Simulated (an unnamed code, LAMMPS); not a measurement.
# A ladder of settings on liquid hydrogen fluoride at 273 K (184 atoms), part 2 of 4

One fixed geometry of liquid hydrogen fluoride at 273 K (184 atoms) is solved on a ladder of settings. A setting counts as converged where the r.m.s. difference of forces stays under 1 % of the r.m.s. force.

unnamed code; Kohn-Sham DFT, PBE, PAW (set soft_2), plane waves.

The cell: 92 F and 92 H. The starting topology of bonds comes from the classical model. Only the Γ point is sampled, in a cell whose shortest periodic width is 15 Å.

So far. Step 4 (Support functions high): Forces differ from the reference by 16 meV/Å r.m.s., 2.3 % of their size, over a tolerance of 1 %; the energy by -7.3 meV/atom and the pressure by -0.051 GPa. It took 14 min and 20 cycles; the reference's time can't be set against it, since the two runs asked for unlike analyses. The two runs also began from different starting densities, which bears on cycles and time.

## 5. Cutoff 300 eV

A lower cutoff means fewer plane waves; the question is what that does to the forces. It goes from 420 to 300 eV.

This step: Kohn-Sham DFT, PBE, PAW (set soft_2), plane waves (unnamed code).

Contents of input.yaml:

```yaml
crystal:
  lattice:
    - [14.50261, 0.0, 0.0]
    - [0.0, 14.50261, 0.0]
    - [0.0, 0.0, 14.50261]
  atoms:
    [... the 184 atom lines of step 3 ...]
kpoints:
  mp_grid: { grid: [1, 1, 1] }
hamiltonian:
  xc: pbe
scf:
  occupations: { method: gaussian, width: 0.05 }
output:
  forces: true
  stress: true
  populations: true
  dos:
    method: { smearing: { sigma: 0.15 } }
    de: 0.1
    projected: { site_lists: { F: [F], H: [H] } }
  eigenvalues: true
basis:
  ecutwfc: "300 eV"
```

Launch:

```
> dft run input.yaml --threads 16 --pin off --max-ram 31232MiB --backend cpu --events-out ev --progress --plain --runs-dir out
```

Numbers of over 12 decimals in the logs are rounded to 6 here.

Log:

```text
Warning: basis.ecutwfc = 300 eV is below the records' recommended 420 eV, and the density's cutoff is lower with it unless basis.ecutrho_ratio is high enough to keep the records' density cutoff: compare with a run at a higher cutoff
[...]
Crystal: 184 atoms, lattice volume = 3050.272 Å³
Basis set: ecut = 300 eV, 36041 PW (Γ), exchange–correlation on 180×180×180 points (8 copies of the dense FFT grid, shifted against one another)
Bands: 552, of which v1, the nominal top of the filled ones, is band 368 counted from 1 (367 counted from 0)
Symmetry: 1 space group operations
[...]
k-points: 1
[...]
SCF iter   1: F=—  HF=-75786.077728 eV  |F-HF|=—  |Δ(HF+E_count)|=         —  Δρ=2.06e-2  dr2=2.71e0  ethr=1.77e-3  ⟨swp⟩=6.0  Hψ=2247  notcnv=0  defer=165
[...]
SCF iter   8: F=-75785.212790 eV  HF=-75785.212790 eV  |F-HF|=1.85e-8  |Δ(HF+E_count)|=   5.32e-7  Δρ=3.03e-6  dr2=8.81e-8  ethr=1.36e-11  ⟨swp⟩=16.0  Hψ=4393  notcnv=0
SCF 1 converged in 8 iterations: F = -75785.212790 eV  dr2 = 8.81e-8
[...]
SCF converged after 8 iterations
Free energy (F): -75785.212790 eV
[...]
Internal energy: -75785.212790 eV  (E = F + TS)
E sigma→0 (E₀):  -75785.212790 eV
Fermi energy:    -2.365236 eV
[...]
--- Forces (eV/Å), atoms counted from 1 ---
  atom   1  F     -1.32923437     1.07468293    -0.97746416
  atom   2  H      0.53502174    -0.06450653     0.30946014
  atom   3  F      1.30986367    -0.23610756    -0.13713150
  atom   4  H     -0.94573064     0.06117895    -0.13965128
  atom   5  F      0.09357010     1.17486058    -0.98405338
  atom   6  H     -0.21154442    -0.47789481    -0.57430065
  atom   7  F     -0.42546845    -0.07851174    -0.49884135
  atom   8  H      0.20877990    -0.18601015    -0.15472420
  atom   9  F      1.73131780    -0.45243558    -1.05834988
  atom  10  H     -0.01360616    -0.03449373     0.25179161
  atom  11  F     -0.21433478     0.49465338     1.36117471
  atom  12  H     -0.58676949    -0.31767687    -1.78847680
  atom  13  F     -0.26268101    -0.10322594     0.59929423
  atom  14  H      0.15638488    -0.03794019    -0.62452232
[...]
atom 183  F      1.53508624     0.59633247     1.31716559
  atom 184  H     -0.45967998    -0.37342009    -0.44600464
  max |Σ_I F_I| component: 2.11e-4 eV/Å
--- Stress (GPa, compression-positive) ---
        3.264038      -0.207277       0.218924
       -0.207277       2.600418      -0.345707
        0.218924      -0.345707       3.463539
  P = ⅓ Tr σ = 3.1093 GPa (31.093 kbar)
--- Band table (eV) ---
[...]
--- Löwdin populations: 184 sites ---
  site symbol       q [e]
     0      F      7.4615
     1      H      0.5029
     2      F      7.4339
[...]
183      H      0.4970
  spilling = 0.006131 (of n_electrons = 736.000000)
```

The job ended after 25 s (16 threads of Arm Neoverse N1, shared host; peak memory 2.9 GiB; 6 min of CPU time).

The program notes that the cutoff lies under the one recommended for these potentials.

Forces differ from the reference by 72 meV/Å r.m.s., 10 % of their size, far over a tolerance of 1 %; the energy by +341 meV/atom and the pressure by -0.066 GPa. The setting is coarser than the default on purpose.

## 6. Charge +1 (smearing 0.025 eV, spin polarised)

One electron is taken out with the atoms held, which probes the frontier levels; spin is allowed. Besides, the occupations change to fermi-dirac smearing of 0.025 eV.

input.yaml, the sections that differ from step 5:

```yaml
total_charge: 1
scf:
  occupations: { method: fermi_dirac, width: 0.025 }
  lower_state_search: "off"
output:
  forces: true
  stress: true
  populations: true
  dos:
    method: { smearing: { sigma: 0.08 } }
    de: 0.1
    projected: { site_lists: { F: [F], H: [H] } }
  eigenvalues: true
  write_density: true
  write_potential: true
  volumetric_format: npy
magnetization:
  spin_polarized: true
# crystal, kpoints, hamiltonian: as in step 5
# basis: removed
```

Log:

```text
[...]
Crystal: 184 atoms, lattice volume = 3050.272 Å³
Basis set: ecut = 420 eV, 59757 PW (Γ), exchange–correlation on 200×200×200 points (8 copies of the dense FFT grid, shifted against one another)
Bands: 552, of which v1, the nominal top of the filled ones, is band 368 counted from 1 (367 counted from 0)
Symmetry: 1 space group operations
[...]
k-points: 1
[...]
SCF iter   1: F=—  HF=-75875.041330 eV  |F-HF|=—  |Δ(HF+E_count)|=         —  Δρ=3.99e-2 (↑3.99e-2 ↓3.99e-2)  dr2=1.18e2  dr2_m=0.00e0  M=0.000 μB ∫|m|=0.000 μB  β_m=0.30  ethr=3.10e-3  ⟨swp⟩=7.0  Hψ=2482  notcnv=0  defer=68
[...]
spin=Collinear: Resta preconditioning applied to the charge; magnetization (m = ρ↑ − ρ↓) channel mixes plain (no charge-response kernel on spin).
SCF iter   2: F=—  HF=-75845.401605 eV  |F-HF|=—  |Δ(HF+E_count)|=    2.96e1  Δρ=1.84e-2 (↑1.84e-2 ↓1.84e-2)  dr2=2.50e1  dr2_m=0.00e0  M=0.000 μB ∫|m|=0.000 μB  β_m=0.38  ethr=3.10e-3  ⟨swp⟩=2.0  Hψ=985  notcnv=0  defer=177
SCF iter   3: F=—  HF=-75844.111788 eV  |F-HF|=—  |Δ(HF+E_count)|=    1.29e0  Δρ=1.23e-2 (↑1.23e-2 ↓1.23e-2)  dr2=1.23e1  dr2_m=0.00e0  M=0.000 μB ∫|m|=0.000 μB  β_m=0.34  ethr=3.10e-3  ⟨swp⟩=3.0  Hψ=1012  notcnv=0  defer=177
[...]
SCF iter  79: F=-75841.702306 eV  HF=-75841.702306 eV  |F-HF|=5.28e-9  |Δ(HF+E_count)|=  7.28e-11  Δρ=3.53e-7 (↑1.30e-7 ↓3.53e-7)  dr2=5.90e-9  dr2_m=1.05e-9  M=0.579 μB ∫|m|=0.611 μB  β_m=0.11  ethr=1.00e-12  ⟨swp⟩=5.0  Hψ=4376  notcnv=0
SCF iter  80: F=-75841.702306 eV  HF=-75841.702306 eV  |F-HF|=1.31e-10  |Δ(HF+E_count)|=  4.37e-11  Δρ=1.36e-7 (↑1.03e-7 ↓1.36e-7)  dr2=3.72e-10  dr2_m=2.54e-10  M=0.579 μB ∫|m|=0.611 μB  ethr=1.00e-12  ⟨swp⟩=5.0  Hψ=4343  notcnv=0
SCF 1 converged in 80 iterations: F = -75841.702306 eV  dr2 = 3.72e-10
[...]
SCF converged after 80 iterations
Magnetization: 0.5787 μB (367.7893 up, 367.2107 down)
Absolute magnetization: 0.6114 μB (∫|ρ↑−ρ↓|, with the PAW one-centre terms)
[...]
Per-site moments (μB) at R_I (Å): [(0.000816489, 0.398815), (-8.609570376462876e-6, 0.398815), (5.587677459513295e-5, 0.389973), (-1.3364742899419314e-6, 0.389973), (0.000111746, 0.393422), [...]
Free energy (F): -75841.702306 eV
[...]
Internal energy: -75841.604705 eV  (E = F + TS)
E sigma→0 (E₀):  -75841.653505 eV
Entropy (-TS):   -0.097601 eV (-0.530 meV/atom)
Fermi energy:    -6.394239 eV
[...]
Σ components = -75841.702306   (vs F -75841.702306, Δ=0.00e0)
--- Forces (eV/Å), atoms counted from 1 ---
  atom   1  F     -1.37193071     1.11335601    -1.01702997
  atom   2  H      0.62075892    -0.14698603     0.39068541
  atom   3  F      1.38359702    -0.19577776    -0.04959893
  atom   4  H     -1.00366079     0.02865064    -0.18887198
[...]
atom 184  H     -0.65187795    -0.44861208    -0.55282341
  max |Σ_I F_I| component: 1.52e-5 eV/Å
--- Stress (GPa, compression-positive) ---
        3.331870      -0.197295       0.255295
       -0.197295       2.679744      -0.352482
        0.255295      -0.352482       3.566917
  P = ⅓ Tr σ = 3.1928 GPa (31.928 kbar)
--- Band table (eV) ---
[...]
--- Löwdin populations: 184 sites ---
  site symbol       q [e]    m [muB]
     0      F      7.4407     0.0019
     1      H      0.5100    -0.0000
     2      F      7.4200     0.0001
[...]
183      H      0.5045    -0.0000
  spilling = 0.006697 (of n_electrons = 735.000000)
```

It took 4.6 min on 16 threads; peak memory 7.8 GiB.

The program notes that spin was on with no starting moments.

Keys that differ from the reference: magnetization.spin_polarized = true, scf.lower_state_search = "off", scf.occupations.method = "fermi_dirac", scf.occupations.width = 0.025 and total_charge = 1.

Forces differ from the reference by 53 meV/Å r.m.s., 7.7 % of their size. It took 7.7 times the reference's time (shared host, so rough). The two runs also began from different starting densities, which bears on cycles and time. The charged cell sits on a uniform background, and 12 levels, counted over both spins, are partly filled, with a moment of 0.58 μB; smearing, self-interaction or a start without moments can each leave the charge so.

Numbers from this run:

```yaml
free_energy: -75841.7023 eV
free_energy_per_atom: -412.1832 eV/atom
scf_cycles: 80
pressure: 3.193 GPa
r_m_s_force_component: 0.6824 eV/Å
longest_force: 3.028 eV/Å
fermi_energy: -6.394 eV
levels_partly_filled_by_over_2_per_cent: 12
total_moment: 0.5787 μB
absolute_moment: 0.6114 μB
spilling_of_the_projection: 0.006697
```

Length of the force by element:

```csv
element,coordination,atoms,mean length of the force (eV/Å),spread,least,most
F,all,92,1.28,0.599,0.297,3.03
H,all,92,0.771,0.463,0.0968,2.12
```

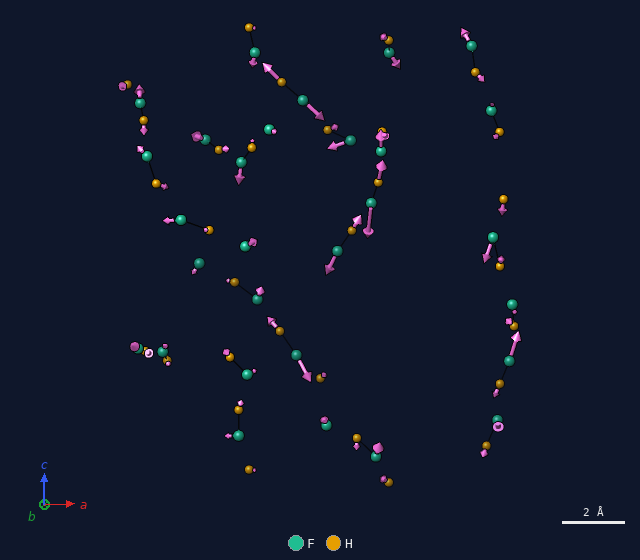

Forces as arrows; the longest in the cell is 3.03 eV/Å. Drawn is a stretch of 12 Å of the 15 Å that the cell measures along a and a slice 4 Å thick, seen along the normal of the ac plane. Bonds to atoms that aren't drawn are left out.

Löwdin charges by element (they lack the spilled electrons, 0.027 e an atom on average):

```csv
element,coordination,atoms,mean charge (e),spread,least,most
F,all,92,-0.429,0.0163,-0.465,-0.388
H,all,92,0.493,0.0074,0.479,0.519
```

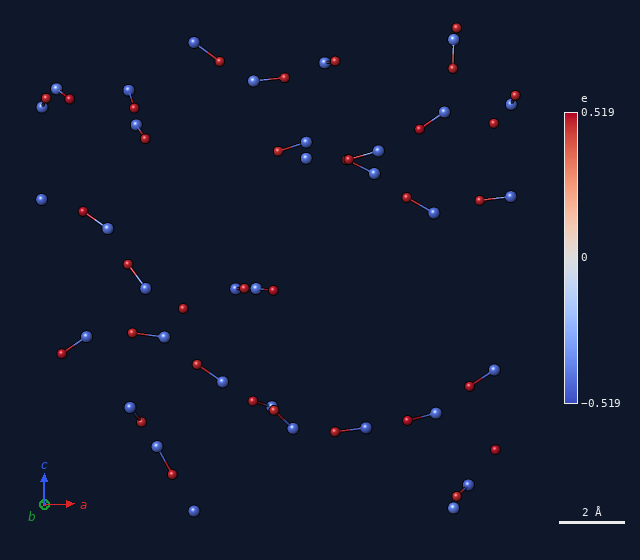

Atoms coloured by Löwdin charge. Drawn is a slice 4 Å thick, seen along the normal of the ac plane. Bonds to atoms that aren't drawn are left out.

Density of states as counts of states in windows of 1 eV (from the Fermi level), total and the larger projections:

```csv
from (eV),to (eV),total up,total down,F p,H s
-10,-9,0.0,0.0,0.0,0.0
-9,-8,0.4,0.3,0.5,0.2
-8,-7,17.2,17.2,25.3,7.2
-7,-6,15.0,15.0,22.5,5.4
-6,-5,13.6,13.6,21.2,3.8
-5,-4,10.3,10.3,16.7,2.2
-4,-3,14.1,14.1,24.1,2.0
-3,-2,20.1,19.9,36.5,1.3
-2,-1,60.3,59.8,119.0,0.3
-1,0,124.0,123.3,246.4,0.2
0,1,0.9,2.4,3.4,0.0
1,5,0.0,0.0,0.0,0.0
```

The curve was stored every 0.100 eV, coarse against its broadening of 0.08 eV, so these counts are rough.

Between -23 and -10 eV lie 184 more states.

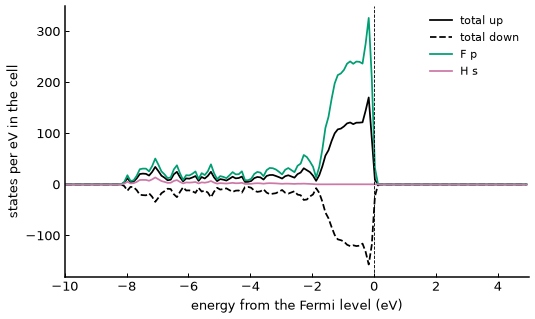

Total and projected density of states, with the broadening of the input. Down spins are drawn downwards.

The levels nearest the highest filled one (over half full), pooled over k-points and spins:

```csv
level less the highest filled one (eV),occupation
-0.0444,0.955
-0.0416,0.95
-0.0312,0.926
-0.0227,0.899
-0.0185,0.883
0,0.782
7.69,0
7.69,0
8.48,0
8.48,0
8.52,0
8.52,0
```

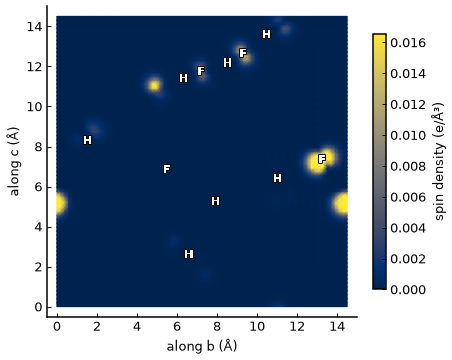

Spin density in the bc plane at fractional x = 0.200, with atoms of F and H within 0.2 Å of it.

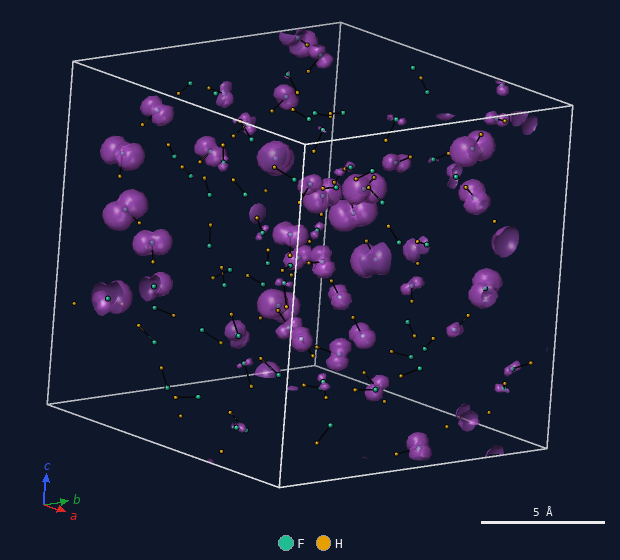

Surface of spin density = 0.0035 e/Å³, which holds about 70 % of the integral of its size. Bonds to atoms that aren't drawn are left out.

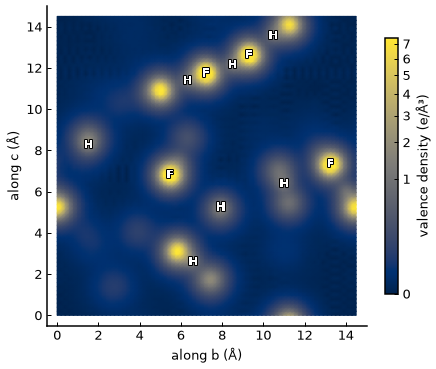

Valence density in the bc plane at fractional x = 0.200, with atoms of F and H within 0.2 Å of it. It is the smooth field of the valence electrons, not physical close to the nuclei. The colour scale is stretched toward low values.

## 7. Own harder PAW set (1050 eV)

The potentials are swapped, which tests an error that a higher cutoff doesn't remove. Both sets freeze the same number of core electrons. Besides, the cutoff goes from 420 to 1050 eV.

This step: Kohn-Sham DFT, PBE, PAW (dft set), plane waves (unnamed code).

input.yaml, the sections that differ from step 6:

```yaml
hamiltonian:
  xc: pbe
  pseudopotentials: { kind: paw, source: dft }
scf:
  occupations: { method: gaussian, width: 0.05 }
output:
  forces: true
  stress: true
  populations: true
  dos:
    method: { smearing: { sigma: 0.15 } }
    de: 0.1
    projected: { site_lists: { F: [F], H: [H] } }
  eigenvalues: true
# crystal, kpoints: as in step 6
# total_charge: removed
# magnetization: removed
```

Log:

```text
[...]
Crystal: 184 atoms, lattice volume = 3050.272 Å³
Basis set: ecut = 1050 eV, 235497 PW (Γ), exchange–correlation on 320×320×320 points (8 copies of the dense FFT grid, shifted against one another)
Bands: 552, of which v1, the nominal top of the filled ones, is band 368 counted from 1 (367 counted from 0)
Symmetry: 1 space group operations
[...]
k-points: 1
[...]
SCF iter   1: F=—  HF=-75882.013944 eV  |F-HF|=—  |Δ(HF+E_count)|=         —  Δρ=8.01e-2  dr2=1.14e2  ethr=3.10e-3  ⟨swp⟩=5.0  Hψ=2542  notcnv=0  defer=101
[...]
SCF iter   9: F=—  HF=-75849.403852 eV  |F-HF|=—  |Δ(HF+E_count)|=   1.09e-8  Δρ=4.29e-6  dr2=2.62e-7  ethr=2.62e-10  ⟨swp⟩=4.0  Hψ=1033  notcnv=0  defer=177
SCF iter  10: F=-75849.403852 eV  HF=-75849.403852 eV  |F-HF|=1.83e-8  |Δ(HF+E_count)|=   4.63e-8  Δρ=1.39e-6  dr2=2.71e-8  ethr=1.36e-11  ⟨swp⟩=17.0  Hψ=4170  notcnv=0
SCF 1 converged in 10 iterations: F = -75849.403852 eV  dr2 = 2.71e-8
[...]
SCF converged after 10 iterations
Free energy (F): -75849.403852 eV
[...]
Internal energy: -75849.403852 eV  (E = F + TS)
E sigma→0 (E₀):  -75849.403852 eV
Fermi energy:    -2.348388 eV
[...]
Σ components = -75849.403852   (vs F -75849.403852, Δ=0.00e0)
--- Forces (eV/Å), atoms counted from 1 ---
  atom   1  F     -1.35188171     1.09282089    -0.98890889
  atom   2  H      0.62080844    -0.11986706     0.38101214
  atom   3  F      1.34299473    -0.20521982    -0.07661285
  atom   4  H     -0.98444647     0.04132531    -0.17159640
[...]
atom 184  H     -0.56656118    -0.40456515    -0.50963179
  max |Σ_I F_I| component: 2.77e-5 eV/Å
--- Stress (GPa, compression-positive) ---
        3.237228      -0.188717       0.247715
       -0.188717       2.595987      -0.326714
        0.247715      -0.326714       3.448699
  P = ⅓ Tr σ = 3.0940 GPa (30.940 kbar)
--- Band table (eV) ---
[...]
--- Löwdin populations: 184 sites ---
  site symbol       q [e]
     0      F      7.4434
     1      H      0.5154
     2      F      7.4158
[...]
183      H      0.5098
  spilling = 0.006874 (of n_electrons = 736.000000)
```

The job ended after 2.3 min (16 threads; peak memory 15 GiB).

Keys that differ from the reference: hamiltonian.pseudopotentials.kind = "paw" and hamiltonian.pseudopotentials.source = "dft".

Forces differ from the reference by 31 meV/Å r.m.s., 4.5 % of their size; the pressure by -0.081 GPa. It took 2.3 min and 10 cycles; the reference's time can't be set against it, since the two runs asked for unlike analyses.

[end of part 2 of 4]

[Logs are printed without paths, hosts, clocks, repeated set-up lines and the standing remarks that a program may print on its own settings, such as how far it seeks lower states.]

[Hosts, paths, dates, database ids (printed as entryN), source tags and the programs' standing remarks are cut or masked in the printed files.]
